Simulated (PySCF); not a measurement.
C6H18InN (In(NH3)Et3)

```xyz
26

In    0.0005    0.0330   -0.5675
N    -0.0426   -0.1051    1.8642
H    -0.2637   -1.0511    2.1725
H    -0.7408    0.5199    2.2651
H     0.8605    0.1455    2.2647
C     2.1944   -0.0101   -0.7168
C     2.8400   -1.2374   -0.0831
H     2.5907    0.9154   -0.2632
H     2.4646    0.0498   -1.7851
H     3.9420   -1.2390   -0.1684
H     2.6137   -1.3198    0.9951
H     2.4827   -2.1730   -0.5443
C    -1.0431    1.9655   -0.6833
C    -0.3468    3.0937    0.0690
H    -2.0734    1.8265   -0.3119
H    -1.1482    2.2300   -1.7493
H    -0.8886    4.0550    0.0052
H    -0.2342    2.8726    1.1455
H     0.6705    3.2755   -0.3156
C    -1.1340   -1.8244   -0.8819
C    -2.4987   -1.8429   -0.2019
H    -0.5145   -2.6702   -0.5356
H    -1.2514   -1.9733   -1.9688
H    -3.0492   -2.7878   -0.3628
H    -2.4237   -1.7131    0.8926
H    -3.1482   -1.0292   -0.5645
```

Geometry: PBE0-D3(BJ)/def2-SVP; core potentials replace the inner electrons of In.

These are results of B3LYP/def2-SVPD, SCF density, gas phase, scalar-relativistic core potentials on the heavy atoms in PySCF, not measurements.

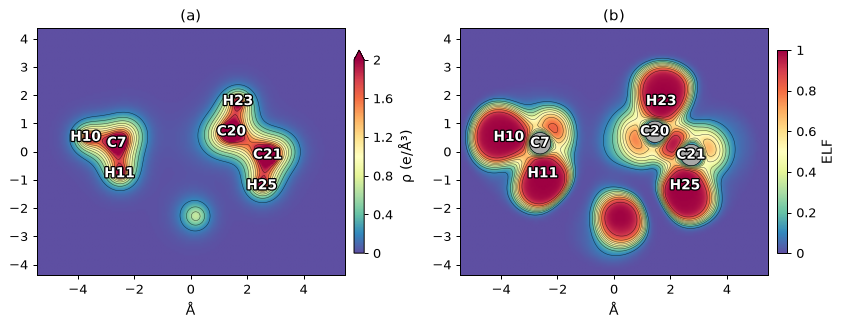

Figure 1. (a) electron density; (b) ELF on the plane of atoms C21, C20 and H23. Grey discs cover the atomic cores in the ELF map.

> What does the map show?

- The section cuts through C and H sites.
- C–C (1.52 Å): the density is about 1.6 e/Å³ at the midpoint; the ELF peaks at about 0.95 between the atoms, as expected for localised, covalent bonding.
- C–H (1.11 Å): ρ is about 1.9 e/Å³ halfway; the ELF climbs to about 1 towards the hydrogen, as it does in any bond to H (an ordinary covalent bond to hydrogen).

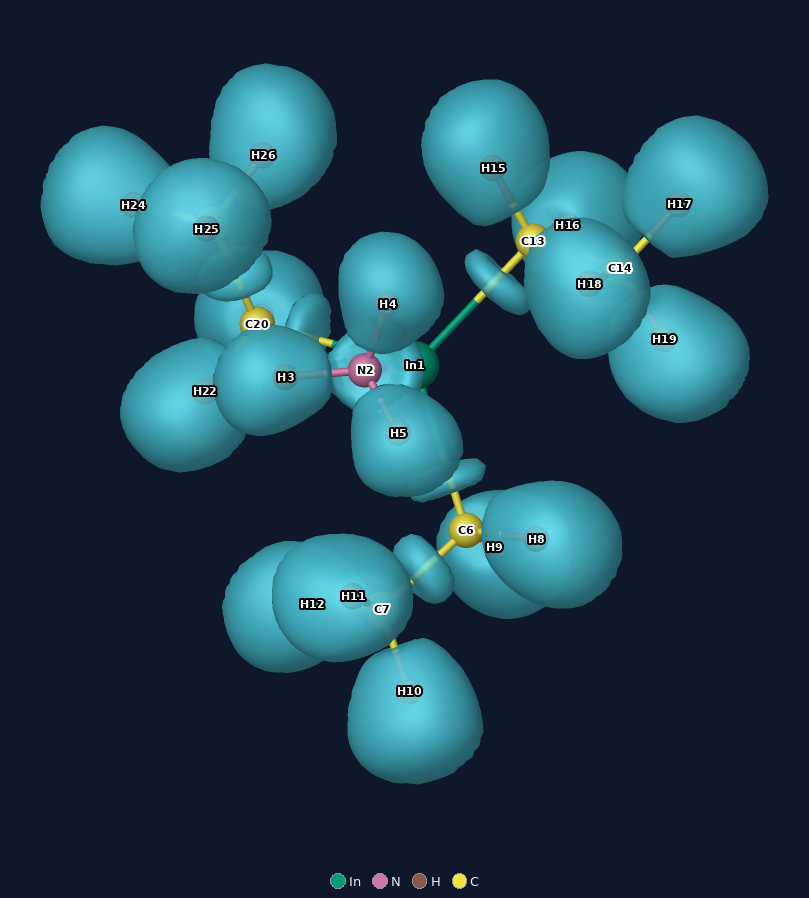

Figure 2. Isosurface of the ELF at 0.8 (cyan), seen at a tilt. Only the valence region is drawn (cores and ρ < 0.01 e/Å³ removed).

> Where are the electrons localised?

The ELF exceeds this value in three regions between bonded C–C atoms (shared pairs), 15 regions around hydrogen nuclei, three lobes of the valence shell of C pointing towards In (polar bonds) and one joined region spread over several atoms (H, N), in which their bonds and any lone pairs are merged. Along the contacts the grid gives the following. C–In (2.20 Å): the ELF peaks at about 0.90 in the valence shell of C, 0.7 Å from its nucleus, and drops to about 0.15 between the two atoms.

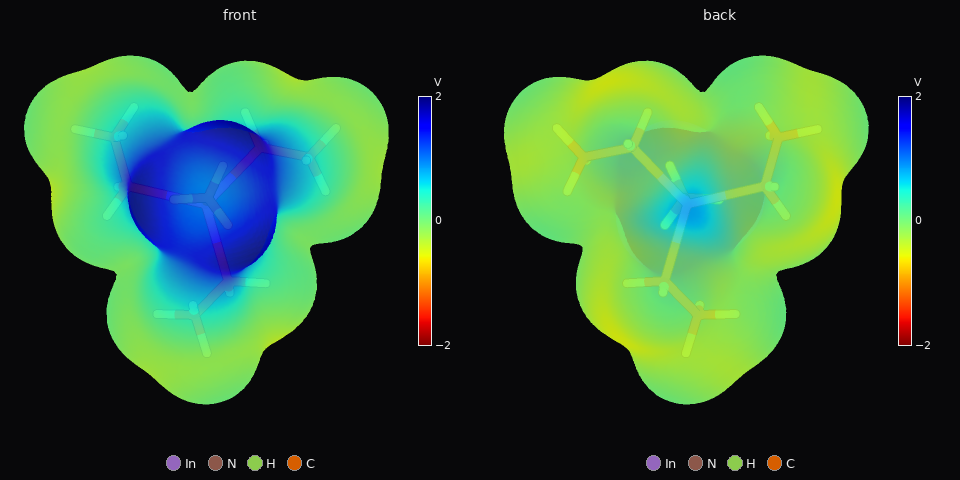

Figure 3. The molecular electrostatic potential painted on the density surface at 0.001 e/bohr³, seen from the front and from behind; red is negative and blue positive.

> Which sites attract a positive test charge, and which a negative one?

A positive charge is drawn to the negative regions and a negative charge to the positive ones. The most negative region (about −0.5 V) lies over C6, C13 and C20, the most positive (about +1.9 V) over H3, H4 and H5.

Run time: the TDDFT B3LYP/def2-SVPD run behind this (26 atoms in its input) took 4.2 min (wall time) on one thread of AMD EPYC, with a peak memory of 1.5 GiB. The host was shared with other jobs, which can slow a run.
